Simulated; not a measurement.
# How bonds meet in 76SiO₂–18Al₂O₃–5BaO (mol %) glass

A 76SiO₂–18Al₂O₃–5BaO (mol %) glass at 2.76 g/cm³. 252 atoms were melted at 4000 K with the pair potential of Pedone and co-workers (2006) and cooled to 300 K at 50 K/ps. After that the atoms were relaxed with PBE in the fixed cell. At this density PBE finds a pressure of 1.5 GPa: the cell would rather grow.

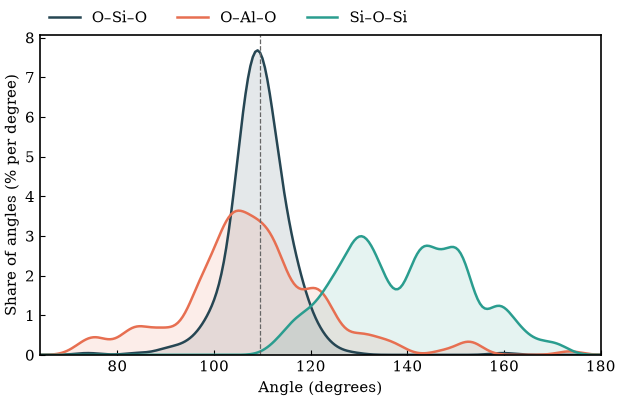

The O–Si–O angles average 109.3° with a standard deviation of 6.5°; 57 of the 58 Si atoms have four neighbours, and a regular tetrahedron has 109.5° (dashed). The O–Al–O angles average 108.4° with a standard deviation of 15.5°; 24 of the 28 Al atoms have four neighbours and 4 five, counted to 2.4 Å. The Si–O–Si angles average 139.6° with a standard deviation of 13.3°. The curves are smoothed by 2.5°.

Values given without a source come from calculations.

Cost of the run (relaxation of atoms, PBE, Ba2Al14Si29O81, 252 atoms, k-mesh 1×1×1, cutoff 420 eV): 11 min of wall time on 16 threads of Arm Neoverse V1, shared host.
